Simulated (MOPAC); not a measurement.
# BN2H4F (SMILES NB(N)F) at PM6-DH+

What is the vertical ionisation energy of BN2H4F at PM6-DH+? 

Program for the calculation: MOPAC 23.2.5.

4 further runs of the same task are left out: 4 set aside as unsound or not needed.

## Step 1: The molecule

The species is BN2H4F (8 atoms), meant as a singlet with charge 0. SMILES: `NB(N)F`. Geometry: optimised at PM6-DH+.

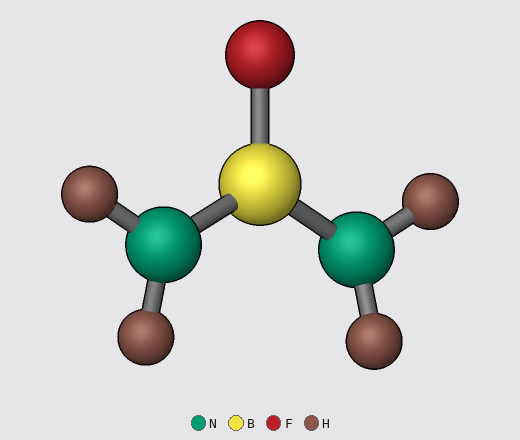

The structure, seen from a chosen angle (nitrogen teal, boron yellow, fluorine red, hydrogen brown).

## Step 2: Vibrational wavenumbers at PM6-DH+

bfh4n2.mop reads:

```
FORCE THERMO PM6-DH+ AUX(PRECISION=6) THREADS=1
BFH4N2, PM6-DH+

N -0.438404 1 1.170179 1 -0.277204 1
B -0.097108 1 -0.224210 1 -0.366544 1
N 0.582515 1 -0.976221 1 0.653946 1
F -0.444319 1 -0.883449 1 -1.505480 1
H -1.074415 1 1.569052 1 -0.935779 1
H -0.411911 1 1.641997 1 0.599640 1
H 1.050574 1 -0.509224 1 1.398931 1
H 0.953110 1 -1.879008 1 0.441905 1
```

On the command line:

```console
mopac bfh4n2.mop
```

bfh4n2.out:

```text
MOPAC v23.2.5
PM6-DH+ CALCULATION RESULTS
[...]
           Empirical Formula: H4 N2 B F  =     8 atoms
      MOLECULAR POINT GROUP   :   C2
[...]
 DIPOLE           X         Y         Z       TOTAL
 POINT-CHG.    -1.090     2.097    -0.000     2.363
 HYBRID        -0.057     0.109    -0.000     0.123
 SUM           -1.146     2.206    -0.000     2.486
          GRADIENT NORM =   0.00647
[...]
          ZERO POINT ENERGY      32.851 KCAL/MOL
[...]
 FREQUENCY           338.78         N 1 -- H 6         +27.8% ( 78.6%)      0.7%
[...]
 FREQUENCY           346.57         N 1 -- B 2         +20.6% (156.9%)      0.1%
[...]
 FREQUENCY          2840.46         N 3 -- H 8         +38.0% ( 62.8%)     99.3%
[...]
 FREQUENCY          2842.78         N 1 -- H 5         +38.8% ( 63.4%)     99.4%
[...]
 FREQUENCY          2856.13         N 3 -- H 7         +38.8% ( 61.8%)     99.3%
[...]
 FREQUENCY          2864.41         N 1 -- H 6         +39.6% ( 62.3%)     99.2%
[...]
   TEMP. (K)   PARTITION FUNCTION   H.O.F.    ENTHALPY  HEAT CAPACITY ENTROPY
                                   KCAL/MOL   CAL/MOLE    CAL/K/MOL  CAL/K/MOL
 298.00  VIB.     0.3319D+01                  1489.7949    12.0069     7.3835
         ROT.     0.2233D+05                   888.2803     2.9808    22.8800
         INT.     0.7412D+05                  2378.0752    14.9877    30.2635
         TRA.     0.4703D+27                  1480.4672     4.9680    38.2838
         TOT.                     -128.114    3858.5424    19.9558    68.5473
 200.00  VIB.     0.1574D+01                   511.5709     7.7233     3.4596
         ROT.     0.1228D+05                   596.1613     2.9808    21.6913
[...]
           FORCE CONSTANT IN CARTESIAN COORDINATES (Millidynes/A)
    ATOM   CHEMICAL       X               Y               Z
   NUMBER   SYMBOL  FORCE CONSTANT  FORCE CONSTANT  FORCE CONSTANT
      1       N        8.977541        7.338826        0.696712
      2       B        9.272006        9.012319        1.528278
      3       N        7.915798        8.400534        0.696747
      4       F        1.845647        5.042871        0.238691
      5       H        1.819220        3.474421        0.265320
      6       H        1.836581        3.433671        0.281646
      7       H        1.438102        3.832110        0.281686
      8       H        4.378008        0.915647        0.265306
[...]
 * JOB ENDED NORMALLY *
[...]
```

Wall time 0.06 s (1 thread of Arm Neoverse V1, shared host).

## Step 3: The doublet cation: a single-point energy at PM6-DH+

input.mop reads:

```
UHF DISP DOUBLET CHARGE=1 1SCF PM6-DH+ AUX(PRECISION=6) T=10M THREADS=1
BFH4N2

N     -0.438404 +1     1.170179 +1    -0.277204 +1
B     -0.097108 +1    -0.224210 +1    -0.366544 +1
N      0.582515 +1    -0.976221 +1     0.653946 +1
F     -0.444319 +1    -0.883449 +1    -1.505480 +1
H     -1.074415 +1     1.569052 +1    -0.935779 +1
H     -0.411911 +1     1.641997 +1     0.599640 +1
H      1.050574 +1    -0.509224 +1     1.398931 +1
H      0.953110 +1    -1.879008 +1     0.441905 +1
```

On the command line:

```console
mopac input.mop
```

input.out:

```text
MOPAC v23.2.5
PM6-DH+ CALCULATION RESULTS
[...]
           Empirical Formula: H4 N2 B F  =     8 atoms
      MOLECULAR POINT GROUP   :   C2
[...]
     SCF FIELD WAS ACHIEVED
[...]
                              SUM =         82.52995 KCAL/MOL = FINAL HEAT OF FORMATION
          TOTAL ENERGY            =       -934.53661 EV
          ELECTRONIC ENERGY       =      -2361.13262 EV
          CORE-CORE REPULSION     =       1426.59601 EV
          COSMO AREA              =         93.00 SQUARE ANGSTROMS
          COSMO VOLUME            =         74.64 CUBIC ANGSTROMS
          IONIZATION POTENTIAL    =         16.096970 EV
          ALPHA SOMO LUMO (EV)    =        -18.494 -5.099
          BETA  SOMO LUMO (EV)    =        -16.097 -8.801
          NO. OF ALPHA ELECTRONS  =         12
          NO. OF BETA  ELECTRONS  =         11
          MOLECULAR WEIGHT        =         61.8534         POINT GROUP:  C2
[...]
                             CARTESIAN COORDINATES
   1    N       -0.438404000     1.170179000    -0.277204000
   2    B       -0.097108000    -0.224210000    -0.366544000
   3    N        0.582515000    -0.976221000     0.653946000
   4    F       -0.444319000    -0.883449000    -1.505480000
   5    H       -1.074415000     1.569052000    -0.935779000
   6    H       -0.411911000     1.641997000     0.599640000
   7    H        1.050574000    -0.509224000     1.398931000
   8    H        0.953110000    -1.879008000     0.441905000
           Empirical Formula: H4 N2 B F  =     8 atoms
      MOLECULAR POINT GROUP   :   C2
[...]
              NET ATOMIC CHARGES AND DIPOLE CONTRIBUTIONS
  ATOM NO.   TYPE          CHARGE      No. of ELECS.   s-Pop       p-Pop
    1          N          -0.158928        5.1589     1.46056     3.69836
    2          B           0.431293        2.5687     0.87498     1.69372
    3          N          -0.158925        5.1589     1.46057     3.69836
    4          F          -0.212310        7.2123     1.95700     5.25531
    5          H           0.287304        0.7127     0.71270
    6          H           0.262134        0.7379     0.73787
    7          H           0.262131        0.7379     0.73787
    8          H           0.287301        0.7127     0.71270
 DIPOLE           X         Y         Z       TOTAL
 POINT-CHG.     1.318     2.503     4.324     5.168
 HYBRID         0.093     0.176     0.304     0.363
 SUM            1.411     2.679     4.628     5.531
[...]
                    (S**2)  =    0.824819
[...]
 * JOB ENDED NORMALLY *
[...]
```

It took 0.02 s on 1 thread of Arm Neoverse V1, shared host.

## Step 4: Summary of results

Level: PM6-DH+.

```
                                          quantity            value
                 run 2, PM6-DH+: heat of formation  -128.1 kcal/mol
        run 2, PM6-DH+: lowest harmonic wavenumber         339 cm⁻¹
       run 2, PM6-DH+: highest harmonic wavenumber        2864 cm⁻¹
                 run 2, PM6-DH+: zero-point energy     137.4 kJ/mol
                      doublet cation: total energy     -34.34359 Eh
        doublet cation: HOMO energy (over α and β)        -16.10 eV
        doublet cation: LUMO energy (over α and β)         -8.80 eV
                 doublet cation: dispersion energy     -1.05 kJ/mol
                 doublet cation: heat of formation    82.5 kcal/mol
                              doublet cation: ⟨S²⟩            0.825
vertical ionisation energy (to the doublet cation)         9.134 eV
```

What this shows: The vertical ionisation energy comes to 9.13 eV (211 kcal/mol). All 18 modes (run 2, PM6-DH+) are real, so the shape is a minimum at this level.
